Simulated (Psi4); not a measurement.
Single-point calculation of C2H3O

System: C2H3O, multiplicity 2, SMILES C[C]=O.
Method: wB97X-D/6-31G*, UKS (Psi4 1.11).

The geometry comes from this level: PBE0-D4/def2-TZVP.

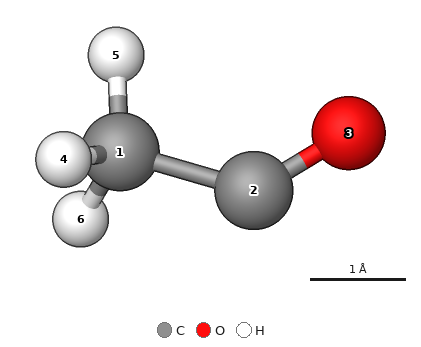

*The structure as given in the input (ball-and-stick view, seen at a tilt; atoms are numbered from 1 in the order of the input).*

Bond lengths as drawn: C–C 1.50 Å, C–H 1.09 Å and C–O 1.18 Å.

The input (job.py)
```python
import psi4

psi4.set_memory('1600 MB')
psi4.set_num_threads(1)
psi4.set_output_file('c2h3o.out', False)

m = psi4.geometry("""
0 2
C     -0.150600     0.360900    -0.246200
C     -0.095300    -0.937800     0.496900
O      0.811800    -1.439800     1.050900
H     -0.929700     0.983800     0.196900
H      0.814100     0.875700    -0.222400
H     -0.450200     0.157100    -1.276100
symmetry c1
""")

psi4.set_options(dict(basis='6-31G*', reference='uks', scf_type='df', level_shift=0.5))

e_tot = psi4.energy("WB97X-D", molecule=m)
print(f'WB97X-D energy: {e_tot:.10f} Eh')
```

Run on 1 thread of Intel Xeon (Granite Rapids), 16 GiB of memory available, shared host.

Run as:
```bash
python job.py
```

What the program printed
```
Psi4 1.11 release

   => Loading Basis Set <=

    Name: 6-31G*
    Role: ORBITAL
    Keyword: BASIS

   => WB97X-D: Empirical Dispersion <=

    Chai and Head-Gordon Dispersion Correction

        s6 =       1.000000

         ---------------------------------------------------------
                                   SCF
                              UKS Reference
                        1 Threads,   1525 MiB Core
         ---------------------------------------------------------

  ==> Geometry <==

    Molecular point group: c1
    Full point group: C1

    Geometry (in Angstrom), charge = 0, multiplicity = 2:

       Center              X                  Y                   Z               Mass
    ------------   -----------------  -----------------  -----------------  -----------------
         C           -0.370590667883     1.009922390039    -0.676380460817    12.000000000000
         C           -0.315290667883    -0.288777609961     0.066719539183    12.000000000000
         O            0.591809332117    -0.790777609961     0.620719539183    15.994914619570
         H           -1.149690667883     1.632822390039    -0.233280460817     1.007825032230
         H            0.594109332117     1.524722390039    -0.652580460817     1.007825032230
         H           -0.670190667883     0.806122390039    -1.706280460817     1.007825032230

  Running in c1 symmetry.

  Rotational constants: A =      2.86696  B =      0.33509  C =      0.31758 [cm^-1]
  Rotational constants: A =  85949.19031  B =  10045.62817  C =   9520.87913 [MHz]
  Nuclear repulsion =   63.255822701475459

  Charge       = 0
  Multiplicity = 2
  Electrons    = 23
  Nalpha       = 12
  Nbeta        = 11

  ==> Algorithm <==

  SCF Algorithm Type is DF.
  DIIS enabled.
  MOM disabled.
  Fractional occupation disabled.
  Guess Type is SAD.
  Energy threshold   = 1.00e-06
  Density threshold  = 1.00e-06
  Integral threshold = 1.00e-12

  ==> Primary Basis <==

  Basis Set: 6-31G*
    Blend: 6-31G*
    Number of shells: 24
    Number of basis functions: 51
    Number of Cartesian functions: 51
    Spherical Harmonics?: false
    Max angular momentum: 2

  ==> DFT Potential <==

   => LibXC <=

    Version 7.1.2

   => Composite Functional: WB97X-D <=

    wB97X-D Hyb-GGA Exchange-Correlation Functional

    Deriv               =              1
    GGA                 =           TRUE
    Meta                =          FALSE

    Exchange Hybrid     =           TRUE
    MP2 Hybrid          =          FALSE

   => Exchange-Correlation Functionals <=

    1.0000   wB97X-D range-separated functional

   => Exact (HF) Exchange <=

    0.7780            HF,LR [omega = 0.2000]
    0.2220               HF

   => LibXC Density Thresholds  <==

    XC_HYB_GGA_XC_WB97X_D:  1.00E-14

   => Molecular Quadrature <=

    Radial Scheme          =       TREUTLER
    Pruning Scheme         =           NONE
    Nuclear Scheme         =       TREUTLER

    Blocking Scheme        =         OCTREE
    BS radius alpha        =              1
    Pruning alpha          =              1
    Radial Points          =             75
    Spherical Points       =            302
    Total Points           =         129046
    Total Blocks           =           1028
    Max Points             =            256
    Max Functions          =             51
    Weights Tolerance      =       1.00E-15

   => Loading Basis Set <=

    Name: (6-31G* AUX)
    Role: JKFIT
    Keyword: DF_BASIS_SCF

  ==> Integral Setup <==

  DFHelper Memory: AOs need 0.020 GiB; user supplied 0.942 GiB.
  SCF_SUBTYPE=INCORE selected. In-core MEM_DF algorithm will be used.
  Using in-core AOs.

  ==> MemDFJK: Density-Fitted J/K Matrices <==

    J tasked:                   Yes
    K tasked:                   Yes
    wK tasked:                  Yes
    Omega:                2.000E-01
    Memory [MiB]:               964
    Algorithm:                 Core
    Schwarz Cutoff:           1E-12
    Mask sparsity (%):       0.0769
    Fitting Condition:        1E-10

   => Auxiliary Basis Set <=

  Basis Set: (6-31G* AUX)
    Blend: CC-PVDZ-JKFIT
    Number of shells: 99
    Number of basis functions: 318
    Number of Cartesian functions: 318
    Spherical Harmonics?: false
    Max angular momentum: 3

  Cached 100.0% of DFT collocation blocks in 0.176 [GiB].

  Minimum eigenvalue in the overlap matrix is 5.5844642911E-03.
  Reciprocal condition number of the overlap matrix is 8.9371224081E-04.
    Using symmetric orthogonalization.

  ==> Pre-Iterations <==

  SCF Guess: Superposition of Atomic Densities via on-the-fly atomic UHF (no occupation information).

   -------------------------
    Irrep   Nso     Nmo
   -------------------------
     A         51      51
   -------------------------
    Total      51      51
   -------------------------

  ==> Iterations <==

                           Total Energy        Delta E     RMS |[F,P]|

   @DF-UKS iter SAD:  -152.43250961869893   -1.52433e+02   0.00000e+00
   @DF-UKS iter   1:  -153.01736545354021   -5.84856e-01   9.76510e-03 DIIS/ADIIS
   @DF-UKS iter   2:  -153.00006978396894    1.72957e-02   1.15587e-02 DIIS/ADIIS/SHIFT
   @DF-UKS iter   3:  -153.11338732141502   -1.13318e-01   3.17631e-03 DIIS/ADIIS
   @DF-UKS iter   4:  -153.12523022913871   -1.18429e-02   4.36430e-04 DIIS/ADIIS
   @DF-UKS iter   5:  -153.12545921282143   -2.28984e-04   9.67071e-05 DIIS
   @DF-UKS iter   6:  -153.12547514253473   -1.59297e-05   2.31317e-05 DIIS
   @DF-UKS iter   7:  -153.12547656678689   -1.42425e-06   6.38750e-06 DIIS
   @DF-UKS iter   8:  -153.12547680984767   -2.43061e-07   2.90693e-06 DIIS
   @DF-UKS iter   9:  -153.12547687409173   -6.42441e-08   1.27841e-06 DIIS
   @DF-UKS iter  10:  -153.12547688965657   -1.55648e-08   4.71975e-07 DIIS
  Energy and wave function converged.

  ==> Post-Iterations <==

   Electrons on quadrature grid:
      Nalpha   =   11.9999997579 ; deviation = -2.421e-07
      Nbeta    =   11.0000004988 ; deviation = 4.988e-07
      Ntotal   =   23.0000002568 ; deviation = 2.568e-07

   @Spin Contamination Metric:   2.640213358E-03
   @S^2 Expected:                7.500000000E-01
   @S^2 Observed:                7.526402134E-01
   @S   Expected:                5.000000000E-01
   @S   Observed:                5.000000000E-01

    Orbital Energies [Eh]
    ---------------------

    Alpha Occupied:

       1A    -19.311250     2A    -10.387065     3A    -10.324151
       4A     -1.190827     5A     -0.865209     6A     -0.636358
       7A     -0.558927     8A     -0.548229     9A     -0.546830
      10A     -0.472443    11A     -0.472323    12A     -0.267213

    Alpha Virtual:

      13A      0.064192    14A      0.192339    15A      0.228971
      16A      0.237453    17A      0.317886    18A      0.381970
      19A      0.612345    20A      0.615591    21A      0.632758
      22A      0.685083    23A      0.710480    24A      0.809755
      25A      0.842384    26A      0.927882    27A      0.938049
      28A      0.966394    29A      1.026126    30A      1.071306
      31A      1.098918    32A      1.341255    33A      1.472322
      34A      1.540927    35A      1.583476    36A      1.619111
      37A      1.822891    38A      1.875843    39A      1.881497
      40A      2.106952    41A      2.155080    42A      2.235167
      43A      2.376343    44A      2.437017    45A      2.634596
      46A      2.708204    47A      2.928557    48A      3.069102
      49A      3.929595    50A      4.129949    51A      4.427703

    Beta Occupied:

       1A    -19.304196     2A    -10.378317     3A    -10.321252
       4A     -1.173820     5A     -0.852367     6A     -0.614007
       7A     -0.540853     8A     -0.535109     9A     -0.527939
      10A     -0.466465    11A     -0.433086

    Beta Virtual:

      12A      0.030811    13A      0.082490    14A      0.194560
      15A      0.235612    16A      0.241468    17A      0.330630
      18A      0.389070    19A      0.622443    20A      0.641864
      21A      0.654369    22A      0.689061    23A      0.714745
      24A      0.825959    25A      0.855034    26A      0.933778
      27A      0.941501    28A      0.974180    29A      1.029871
      30A      1.075080    31A      1.118881    32A      1.347112
      33A      1.482620    34A      1.567064    35A      1.595828
      36A      1.650121    37A      1.843120    38A      1.885568
      39A      1.896934    40A      2.127410    41A      2.170158
      42A      2.246163    43A      2.388921    44A      2.458682
      45A      2.662676    46A      2.722587    47A      2.957325
      48A      3.080188    49A      3.940262    50A      4.154179
      51A      4.443609

    Final Occupation by Irrep:
              A
    DOCC [    11 ]
    SOCC [     1 ]
    NA   [    12 ]
    NB   [    11 ]

  @DF-UKS Final Energy:  -153.12547688965657

   => Energetics <=

    Nuclear Repulsion Energy =             63.2558227014754593
    One-Electron Energy =                -332.4256924927700538
    Two-Electron Energy =                 130.1851759768908607
    DFT Exchange-Correlation Energy =     -14.1399696988652437
    Empirical Dispersion Energy =          -0.0008133763875552
    VV10 Nonlocal Energy =                  0.0000000000000000
    Total Energy =                       -153.1254768896565679

  UHF NO Occupations:
  HONO-2 :   10  A 1.9997465
  HONO-1 :   11  A 1.9992451
  HONO-0 :   12  A 1.0000000
  LUNO+0 :   13  A 0.0007549
  LUNO+1 :   14  A 0.0002535
  LUNO+2 :   15  A 0.0002047
  LUNO+3 :   16  A 0.0000520

Computation Completed

Properties will be evaluated at   0.000000,   0.000000,   0.000000 [a0]

Properties computed using the SCF density matrix

 Multipole Moments:

 ------------------------------------------------------------------------------------
     Multipole            Electronic (a.u.)      Nuclear  (a.u.)        Total (a.u.)
 ------------------------------------------------------------------------------------

 L = 1.  Multiply by 2.5417464519 to convert [e a0] to [Debye]
 Dipole X            :          0.8143531           -1.1462802           -0.3319271
 Dipole Y            :         -2.9500262            3.7120173            0.7619911
 Dipole Z            :          1.8985157           -2.4270709           -0.5285552
 Magnitude           :                                                    0.9849754

 ------------------------------------------------------------------------------------

	total time  =          3 seconds =       0.05 minutes
```

Standard output
```
WB97X-D energy: -153.1254768897 Eh
```

Results in brief

- outcome: converged
- total energy: −153.125477 hartree
- dispersion energy: −0.000813 hartree
- basis functions: 51
- ⟨S²⟩: 0.753
- dipole moment: 2.50 D
- wall time: 4.2 s
- peak memory: 0.4 GiB
